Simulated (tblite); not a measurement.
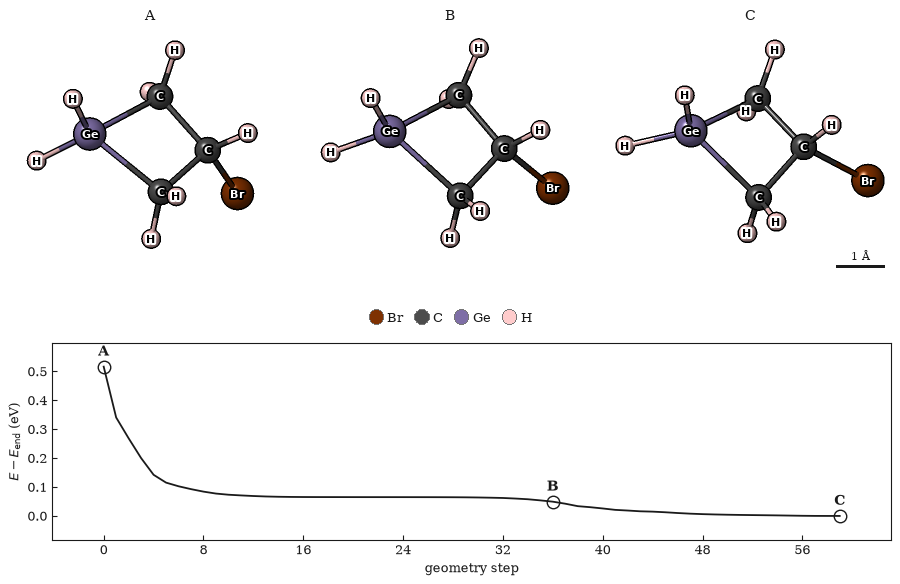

Frames of a relaxation of C₃H₇BrGe, marked on the history of the run. A ball-and-stick model, seen at a tilt.

Computed with GFN2-xTB geometry optimisation, gas phase in tblite 0.8.0. 

Describe the path.

Answer. Over 59 geometry steps the energy falls by 0.517 eV. The atom that moves furthest after the best rigid fit is the Br atom (0.83 Å). By element the largest moves are Br 0.83 Å, H 0.67 Å, C 0.18 Å, Ge 0.15 Å. Some distances before and after: C–Ge 1.921 → 1.993 Å, Ge–H 1.563 → 1.506 Å, Br–C 1.938 → 1.978 Å, Ge–H 1.539 → 1.505 Å. Among the angles between lasting bonds that change: H–Ge–H 121.4° → 109.2°, Ge–C–H 111.2° → 123.0°, Ge–C–H 111.7° → 123.0°. Among other motions, torsion angles change about C–C by about 30°, C–C by about 30°, C–Ge by about 20°. From step 0 to 36: the Br atom moves most (0.39 Å), energy −0.467 eV. From step 36 to 59: the Br atom moves most (0.46 Å), energy −0.049 eV.

```csv
step,"E − E(0), eV"
0,0.0000
1,-0.1760
2,-0.2481
3,-0.3165
4,-0.3743
5,-0.4014
6,-0.4140
7,-0.4239
8,-0.4326
9,-0.4393
10,-0.4433
13,-0.4494
15,-0.4509
18,-0.4515
20,-0.4516
23,-0.4516
25,-0.4517
28,-0.4520
31,-0.4536
33,-0.4565
36,-0.4673
38,-0.4829
41,-0.4957
44,-0.5018
46,-0.5066
49,-0.5116
51,-0.5132
54,-0.5148
56,-0.5161
59,-0.5167
```

Timing: the GFN2-xTB geometry optimisation behind this (12 atoms in its input) took 0.32 s of wall time on one thread of Arm Neoverse V1, with a peak memory of 0.18 GiB. The host was shared with other jobs.
